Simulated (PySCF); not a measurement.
# C₆H₈O₂: a tour of settings, part 2 of 2

PySCF 2.14.0. Atoms count from 0.

### Step 5. Indirect couplings: PW91/6-31G-J

What the job is given:

```
{"job": {"kind": "j", "xc": "PW91", "basis": "6-31G-J"}, "charge": 0, "multiplicity": 1}
C      3.480504     0.069466    -0.076101
C      2.250605     0.449065     0.236669
C      1.072713    -0.315025    -0.227341
O      1.108423    -1.305457    -0.915346
O     -0.054941     0.248662     0.228502
C     -1.280713    -0.355496    -0.113209
C     -2.439533     0.553021    -0.377362
C     -2.388389    -0.254998     0.886872
H      4.351660     0.610778     0.250488
H      3.635635    -0.811277    -0.678140
H      2.034252     1.319061     0.837832
H     -1.150545    -1.257439    -0.699208
H     -2.262577     1.614022    -0.299411
H     -3.137180     0.272774    -1.150612
H     -3.052221    -1.097824     0.998215
H     -2.175293     0.269611     1.804838
```

Level: PW91/6-31G-J indirect spin-spin coupling, non-relativistic, gas phase.

Standard output:

```text
coarse grid: 13648 points
cycle   1  E = -383.5367627037  dE =  1.297e+00  |g| = 1.044e+00  |ddm| = 4.093e+00
cycle   2  E = -382.4793484819  dE =  1.057e+00  |g| = 2.451e+00  |ddm| = 3.941e+00
cycle   3  E = -383.6401034634  dE = -1.161e+00  |g| = 7.592e-01  |ddm| = 3.406e+00
cycle   4  E = -383.7573549284  dE = -1.173e-01  |g| = 1.720e-01  |ddm| = 8.101e-01
cycle   5  E = -383.7613604938  dE = -4.006e-03  |g| = 9.184e-02  |ddm| = 2.276e-01
cycle   6  E = -383.7632239044  dE = -1.863e-03  |g| = 2.369e-02  |ddm| = 1.011e-01
cycle   7  E = -383.7633440700  dE = -1.202e-04  |g| = 1.080e-02  |ddm| = 3.444e-02
cycle   8  E = -383.7633744682  dE = -3.040e-05  |g| = 3.490e-03  |ddm| = 1.196e-02
cycle   9  E = -383.7633774765  dE = -3.008e-06  |g| = 4.771e-04  |ddm| = 4.621e-03
final grid: 132640 points
cycle  10  E = -383.6714423906  dE = -2.057e-04  |g| = 1.489e-02  |ddm| = 4.504e-02
cycle  11  E = -383.6713452879  dE =  9.710e-05  |g| = 2.570e-02  |ddm| = 3.436e-02
cycle  12  E = -383.6714802950  dE = -1.350e-04  |g| = 4.748e-03  |ddm| = 2.646e-02
cycle  13  E = -383.6714842182  dE = -3.923e-06  |g| = 2.036e-03  |ddm| = 6.263e-03
cycle  14  E = -383.6714848349  dE = -6.167e-07  |g| = 1.169e-03  |ddm| = 2.482e-03
cycle  15  E = -383.6714851049  dE = -2.700e-07  |g| = 2.912e-04  |ddm| = 1.280e-03
cycle  16  E = -383.6714851240  dE = -1.914e-08  |g| = 7.157e-05  |ddm| = 3.166e-04
cycle  17  E = -383.6714851254  dE = -1.363e-09  |g| = 2.257e-05  |ddm| = 1.006e-04
cycle  18  E = -383.6714851255  dE = -1.314e-10  |g| = 2.398e-06  |ddm| = 2.693e-05
converged SCF energy = -383.6714851255

Indirect spin-spin couplings (Hz)
  i      j    bonds     total        FC       PSO       DSO        SD
  0 C    1 C    1     68.929    78.261    -9.504     0.171         -
  0 C    2 C    2      2.373     2.115     0.243     0.015         -
  0 C    3 O    3     -0.949    -0.867    -0.088     0.006         -
  0 C    4 O    3     -4.497    -3.856    -0.683     0.042         -
  0 C    5 C    4      1.276     1.277     0.063    -0.065         -
  0 C    8 H    1    156.885   156.094     0.124     0.667         -
  0 C    9 H    1    156.030   155.261     0.036     0.734         -
  0 C   10 H    2      0.695     2.609    -1.382    -0.532         -
  0 C   11 H    5     -0.202    -0.065     0.093    -0.230         -
  1 C    2 C    1     69.953    71.729    -2.120     0.343         -
  1 C    3 O    2     -1.927    -1.973     0.021     0.025         -
  1 C    4 O    2    -30.294   -30.448     0.182    -0.028         -
  1 C    5 C    3      2.527     2.493     0.104    -0.070         -
  1 C    6 C    4     -0.284    -0.263     0.024    -0.045         -
  1 C    7 C    4     -0.279    -0.259     0.024    -0.045         -
  1 C    8 H    2      1.831     3.799    -1.484    -0.483         -
  1 C    9 H    2     -3.830    -1.711    -1.710    -0.410         -
  1 C   10 H    1    158.980   157.681     0.265     1.034         -
  1 C   11 H    4     -0.682    -0.480     0.090    -0.292         -
  1 C   12 H    5      0.435     0.484     0.016    -0.065         -
  1 C   13 H    5      0.173     0.306     0.086    -0.219         -
  1 C   14 H    5      0.176     0.308     0.086    -0.218         -
  1 C   15 H    5      0.438     0.487     0.016    -0.065         -
  2 C    3 O    1     50.373    37.389    13.150    -0.166         -
  2 C    4 O    1     49.236    42.803     6.642    -0.209         -
  2 C    5 C    2     -1.664    -1.317    -0.365     0.019         -
  2 C    6 C    3      0.700     0.846    -0.085    -0.061         -
  2 C    7 C    3      0.951     1.098    -0.083    -0.064         -
  2 C    8 H    3     15.114    15.388     0.087    -0.361         -
  2 C    9 H    3      8.755     8.807    -0.214     0.162         -
  2 C   10 H    2      2.213     2.400    -0.225     0.039         -
  2 C   11 H    3      4.274     4.677    -0.610     0.208         -
  2 C   12 H    4     -0.316    -0.153     0.013    -0.176         -
  2 C   13 H    4     -0.435    -0.204     0.023    -0.254         -
  2 C   14 H    4     -0.381    -0.150     0.029    -0.260         -
  2 C   15 H    4     -0.363    -0.190     0.017    -0.190         -
  3 O    5 C    3     -3.004    -3.614     0.630    -0.021         -
  3 O   10 H    3     -1.094    -1.458     0.044     0.319         -
  3 O   11 H    4      0.570     0.427     0.421    -0.277         -
  4 O    5 C    1     33.470    33.479     0.175    -0.184         -
  4 O    6 C    2     -3.079    -3.157     0.086    -0.008         -
  4 O    7 C    2     -3.635    -3.709     0.082    -0.008         -
  4 O    8 H    4     -1.921    -1.878    -0.197     0.154         -
  4 O    9 H    4      0.256     0.159    -0.060     0.157         -
  4 O   10 H    3     -0.136    -0.037     0.063    -0.161         -
  4 O   11 H    2     -1.372    -1.010    -0.398     0.036         -
  4 O   12 H    3     -3.526    -3.325    -0.096    -0.105         -
  4 O   13 H    3     -1.069    -1.219    -0.053     0.203         -
  4 O   14 H    3     -1.270    -1.415    -0.056     0.202         -
  4 O   15 H    3     -3.470    -3.266    -0.097    -0.107         -
  5 C    6 C    1     11.304    11.991    -0.939     0.252         -
  5 C    7 C    1     11.658    12.348    -0.942     0.252         -
  5 C    8 H    5      0.476     0.638     0.085    -0.247         -
  5 C   11 H    1    184.499   183.042     0.088     1.369         -
  5 C   12 H    2     -4.151    -4.101     0.119    -0.169         -
  5 C   13 H    2      0.730     0.745     0.161    -0.176         -
  5 C   14 H    2      0.728     0.745     0.161    -0.179         -
  5 C   15 H    2     -4.190    -4.141     0.118    -0.167         -
  6 C    7 C    1      6.991     7.063    -0.269     0.196         -
  6 C    8 H    6     -0.190    -0.085     0.070    -0.174         -
  6 C    9 H    6     -0.188    -0.083     0.069    -0.175         -
  6 C   11 H    2      0.227     0.332     0.147    -0.251         -
  6 C   12 H    1    158.874   157.021     0.905     0.948         -
  6 C   13 H    1    158.681   156.797     0.974     0.910         -
  6 C   14 H    2     -2.740    -2.740     0.337    -0.336         -
  6 C   15 H    2     -1.954    -1.927     0.270    -0.297         -
  7 C    8 H    6     -0.177    -0.072     0.070    -0.174         -
  7 C    9 H    6     -0.179    -0.073     0.070    -0.176         -
  7 C   11 H    2      0.232     0.337     0.150    -0.255         -
  7 C   12 H    2     -1.931    -1.903     0.271    -0.298         -
  7 C   13 H    2     -2.731    -2.732     0.337    -0.336         -
  7 C   14 H    1    158.939   157.055     0.976     0.909         -
  7 C   15 H    1    158.696   156.842     0.907     0.947         -
  8 H    9 H    2     -1.478     0.454     1.455    -3.387         -
  8 H   10 H    3     11.119    11.893    -0.068    -0.707         -
  8 H   11 H    6     -0.674    -0.025     0.354    -1.004         -
  8 H   12 H    7     -0.261     0.051     0.170    -0.482         -
  8 H   13 H    7     -0.443    -0.008     0.272    -0.707         -
  8 H   14 H    7     -0.442    -0.009     0.271    -0.704         -
  8 H   15 H    7     -0.264     0.047     0.169    -0.479         -
  9 H   10 H    3     16.910    19.429     0.634    -3.153         -
  9 H   11 H    6     -0.349     0.018     0.157    -0.525         -
  9 H   12 H    7     -0.381     0.018     0.222    -0.621         -
  9 H   13 H    7     -0.405    -0.025     0.232    -0.612         -
  9 H   14 H    7     -0.409    -0.027     0.235    -0.616         -
  9 H   15 H    7     -0.387     0.016     0.225    -0.628         -
 10 H   11 H    5     -0.855     0.019     0.501    -1.375         -
 10 H   13 H    6     -0.511    -0.018     0.335    -0.827         -
 10 H   14 H    6     -0.506    -0.020     0.331    -0.817         -
 11 H   12 H    3      2.281     3.810     1.006    -2.535         -
 11 H   13 H    3      7.628     7.660     0.061    -0.092         -
 11 H   14 H    3      7.593     7.637     0.070    -0.113         -
 11 H   15 H    3      2.341     3.876     1.008    -2.543         -
 12 H   13 H    2     -9.599    -8.061     1.292    -2.830         -
 12 H   14 H    3      6.467     8.085     1.113    -2.731         -
 12 H   15 H    3     12.468    12.531     0.113    -0.175         -
 13 H   14 H    3     10.851    11.088     0.205    -0.442         -
 13 H   15 H    3      6.543     8.163     1.115    -2.735         -
 14 H   15 H    2     -9.599    -8.061     1.294    -2.832         -
```

Run time: 18 s. Hardware: 1 thread of AMD EPYC 9R45, shared host; peak memory 0.49 GiB.

Couplings of 1 Hz or more over one to four bonds, nine at most for each number, with means over like pairs (isotopes 13C, 1H, 17O):

| pair | bonds | J (Hz) | Fermi contact (Hz) | dihedral (°) |
| --- | --- | --- | --- | --- |
| C5–H11 | 1 | 184.5 | 183.0 | – |
| C1–H10 | 1 | 159.0 | 157.7 | – |
| C6–H13 | 1 | 158.8 | 156.9 | – |
| C6–H12 | 1 | 158.8 | 156.9 | – |
| C0–H8 | 1 | 156.9 | 156.1 | – |
| C0–H9 | 1 | 156.0 | 155.3 | – |
| C1–C2 | 1 | 70.0 | 71.7 | – |
| C0–C1 | 1 | 68.9 | 78.3 | – |
| C2–O3 | 1 | 50.4 | 37.4 | – |
| C1–O4 | 2 | -30.3 | -30.4 | – |
| H12–H13 | 2 | -9.6 | -8.1 | – |
| C5–H12 | 2 | -4.2 | -4.1 | – |
| C1–H9 | 2 | -3.8 | -1.7 | – |
| O4–C6 | 2 | -3.4 | -3.4 | – |
| C6–H14 | 2 | -2.7 | -2.7 | – |
| C0–C2 | 2 | 2.4 | 2.1 | – |
| C2–H10 | 2 | 2.2 | 2.4 | – |
| C6–H15 | 2 | -1.9 | -1.9 | – |
| H9–H10 | 3 | 16.9 | 19.4 | 180 |
| C2–H8 | 3 | 15.1 | 15.4 | 180 |
| H12–H15 | 3 | 12.5 | 12.5 | 0 |
| H8–H10 | 3 | 11.1 | 11.9 | 0 |
| H13–H14 | 3 | 10.9 | 11.1 | 0 |
| C2–H9 | 3 | 8.8 | 8.8 | 0 |
| H11–H13 | 3 | 7.6 | 7.6 | 1 |
| H12–H14 | 3 | 6.5 | 8.1 | 145 |
| C0–O4 | 3 | -4.5 | -3.9 | 179 |
| O4–H8 | 4 | -1.9 | -1.9 | – |
| C0–C5 | 4 | 1.3 | 1.3 | – |

The spin-dipole term was not solved, so all couplings lack that part.

The response was solved for the nuclei of C, H alone, so couplings that need other nuclei can be missing.

Quadrupole couplings from the field gradients of the same density:

| atom | isotope | eQq/h (MHz) | η |
| --- | --- | --- | --- |
| O4 | 17O | -10.1 | 0.32 |
| O3 | 17O | 9.412 | 0.11 |

Joined with the shifts from before (WP04/pcSseg-1, unscaled), the couplings predict the line list below for 300 MHz.

¹H NMR δ 6.65 (m, 1H), 5.89 (m, 1H), 5.86 (m, 1H), 5.25 (tt, J = 7.6, 2.3 Hz, 1H), 0.92 (m, 2H), 0.73 (m, 2H).

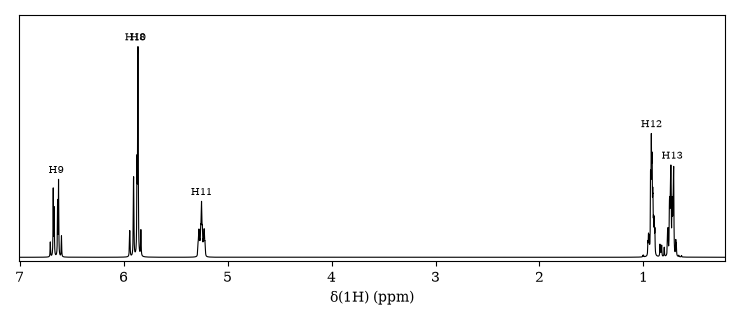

Simulated proton spectrum at 300 MHz, by exact diagonalisation of each spin system; lines 1.2 Hz wide, exchangeable protons uncoupled.

### Step 6. Excited states and response: BP86/STO-3G

Same as in step 5 but for these lines:

```diff
@@ -1,2 +1,2 @@
-{"job": {"kind": "j", "xc": "PW91", "basis": "6-31G-J"}, "charge": 0, "multiplicity": 1}
+{"job": {"kind": "uv", "xc": "BP86", "basis": "STO-3G", "nstates": 12, "ntriplets": 5, "tda": false, "scf": {"aux": "def2-universal-jkfit", "damp": 0.3}}, "charge": 0, "multiplicity": 1}
 C      3.480504     0.069466    -0.076101
```

Method: TDDFT BP86/STO-3G, vertical, gas phase, core orbitals frozen in the response.

Standard output, cut to the lines that bear on the results:

```text
damping 0.30 in the first 6 cycles
final grid: 132640 points
cycle   1  E = -378.7165436676  dE =  1.487e+00  |g| = 7.557e-01  |ddm| = 5.440e+00
cycle   2  E = -378.5462934919  dE =  1.703e-01  |g| = 1.143e+00  |ddm| = 2.108e+00
cycle   3  E = -378.3826416265  dE =  1.637e-01  |g| = 1.166e+00  |ddm| = 2.769e+00
cycle   4  E = -376.9055370198  dE =  1.477e+00  |g| = 2.664e+00  |ddm| = 4.602e+00
cycle   5  E = -376.2081250677  dE =  6.974e-01  |g| = 2.607e+00  |ddm| = 5.729e+00
cycle   6  E = -364.9445820579  dE =  1.126e+01  |g| = 4.352e+00  |ddm| = 9.547e+00
cycle   7  E = -346.9682381063  dE =  1.798e+01  |g| = 4.969e+00  |ddm| = 1.629e+01
cycle   8  E = -355.8449397884  dE = -8.877e+00  |g| = 4.001e+00  |ddm| = 1.502e+01
cycle   9  E = -375.7628428982  dE = -1.992e+01  |g| = 2.261e+00  |ddm| = 1.064e+01
cycle  10  E = -376.8663817417  dE = -1.104e+00  |g| = 2.289e+00  |ddm| = 4.078e+00
[... 4 cycles left out ...]
cycle  15  E = -378.8862481470  dE = -2.481e-01  |g| = 2.151e-01  |ddm| = 1.124e+00
cycle  16  E = -378.8980849143  dE = -1.184e-02  |g| = 1.233e-01  |ddm| = 3.796e-01
cycle  17  E = -378.9021863789  dE = -4.101e-03  |g| = 4.162e-02  |ddm| = 1.621e-01
cycle  18  E = -378.9026626128  dE = -4.762e-04  |g| = 2.692e-02  |ddm| = 1.059e-01
cycle  19  E = -378.9027872068  dE = -1.246e-04  |g| = 1.737e-02  |ddm| = 5.255e-02
cycle  20  E = -378.9028869625  dE = -9.976e-05  |g| = 3.556e-03  |ddm| = 2.420e-02
cycle  21  E = -378.9028904406  dE = -3.478e-06  |g| = 5.852e-04  |ddm| = 4.759e-03
cycle  22  E = -378.9028905069  dE = -6.631e-08  |g| = 7.109e-05  |ddm| = 9.794e-04
cycle  23  E = -378.9028905087  dE = -1.816e-09  |g| = 6.714e-06  |ddm| = 1.197e-04
cycle  24  E = -378.9028905088  dE = -2.126e-11  |g| = 1.023e-06  |ddm| = 1.160e-05
converged SCF energy = -378.9028905088

Static polarisability (au): isotropic 40.225, principal 19.201 33.909 67.564

Singlet excitations
state   eV       nm        f      main configurations
  1   3.6791    337.0   0.00012   H->L 1.00
  2   5.0175    247.1   0.05224   H-1->L 0.91
  3   6.1504    201.6   0.00077   H-3->L 0.99
  4   7.0422    176.1   0.00012   H->L+1 0.99
  5   7.2511    171.0   0.00122   H-4->L 0.99
  6   7.4644    166.1   0.37888   H-2->L 0.60, H-5->L 0.23, H-1->L+1 0.12
  7   8.1070    152.9   0.08799   H-5->L 0.62, H-2->L 0.19, H-2->L+1 0.16
  8   8.4870    146.1   0.02459   H->L+2 0.54, H-1->L+1 0.35
  9   8.5724    144.6   0.00381   H-6->L 0.97
 10   8.7892    141.1   0.00013   H->L+3 1.00
 11   9.0098    137.6   0.00625   H-7->L 0.98
 12   9.2895    133.5   0.20748   H->L+2 0.41, H-1->L+1 0.34, H-1->L+3 0.09

Triplet excitations (Tamm-Dancoff, eV): 3.2249 3.8560 4.6376 5.8069 6.6141
```

It took 7.5 s on 1 thread of AMD EPYC 9R45, shared host; peak memory 0.38 GiB.

This run: HOMO -2.72 eV, LUMO 0.77 eV; lowest singlet 3.68 eV.

### Step 7. Side by side: electronic excitations

Excitations and ground-state properties, with basis size and wall time:

| run | lowest singlet (eV) | brightest (eV) | f | gap (eV) | α (Å³) | μ (D) | functions | time |
| --- | --- | --- | --- | --- | --- | --- | --- | --- |
| PBE0/def2-SVPD | 4.93 | 6.44 | 0.353 | 6.46 | 11.77 | 1.88 | 230 | 19 s |
| BP86/STO-3G | 3.68 | 7.46 | 0.379 | 3.49 | 5.96 | 1.17 | 48 | 7.5 s |

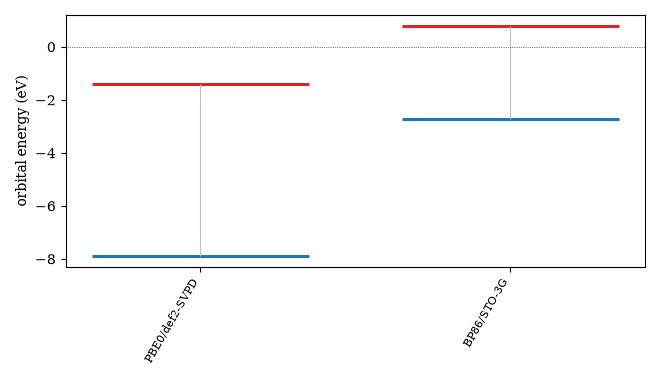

HOMO (blue) and LUMO (red) run by run.

### Step 8. What came out

This closing draws on all 2 parts.

| quantity | value |
| --- | --- |
| ¹³C shifts against TMS (WP04/pcSseg-1, means over atoms taken as alike) | 173.9, 138.3, 134.9, 53.4, 9.4 ppm |
| ¹H shifts against TMS (WP04/pcSseg-1, means over atoms taken as alike) | 6.65, 5.89, 5.86, 5.25, 0.92, 0.73 ppm |
| ¹⁷O shifts against H2O (WP04/pcSseg-1) | 384.0, 219.4 ppm |
| potential on the surface of density 0.002 e/bohr³, 1st and 99th percentile | -1.77 V and 0.98 V |
| lowest singlet (PBE0/def2-SVPD) | 4.93 eV (252 nm), f = 0.000 |
| brightest single state of those computed | state 3, 6.44 eV, f = 0.353 |
| lowest triplet | 3.87 eV |
| largest coupling of the table (PW91/6-31G-J) | ¹J(C,H) C5–H11, 184.5 Hz |
| range of the lowest singlet | 3.68 to 4.93 eV |
| property runs in this session | 5, of which 1 failed and 1 gave unsound results |

**Reading.** Single values in the summary come from the first sound run of each kind (PBE0/def2-SVPD; WP04/pcSseg-1; PW91/6-31G-J), which need not be the best level. At WP04/pcSseg-1: The widest tensor belongs to O3: span 633 ppm, with a paramagnetic part of -471 ppm. At WP04/pcSseg-1, counted by nearest atom on the grid, the HOMO lies on O4 27 %; C5 22 %, the LUMO on C0 28 %; C1, C2 about 18 % each. The first singlet state (HOMO−1→LUMO 0.97) lies at 4.93 eV and is dark; of the 3 states computed, the strongest absorption comes from state 3 at 6.44 eV (the last computed, so partners may be missing). The lowest triplet lies 1.06 eV below the lowest singlet (triplets in Tamm-Dancoff, singlets in full TDDFT). In the run at PW91/6-31G-J, the largest coupling of the table is C5–H11, 184.5 Hz, of which the Fermi-contact term gives 183.0 Hz. Couplings across rotatable bonds belong to this one conformer; where others are populated, the observed values are averages. The lowest singlet runs from 3.68 eV (BP86/STO-3G) to 4.93 eV (PBE0/def2-SVPD), while the orbital gap spans 3.49 to 6.46 eV. A minimal basis can't describe excited states, so its value is no measure of the functional. The lowest state need not be the same one in every run. The runs solved for a few states only, so the brightest column depends on that window.
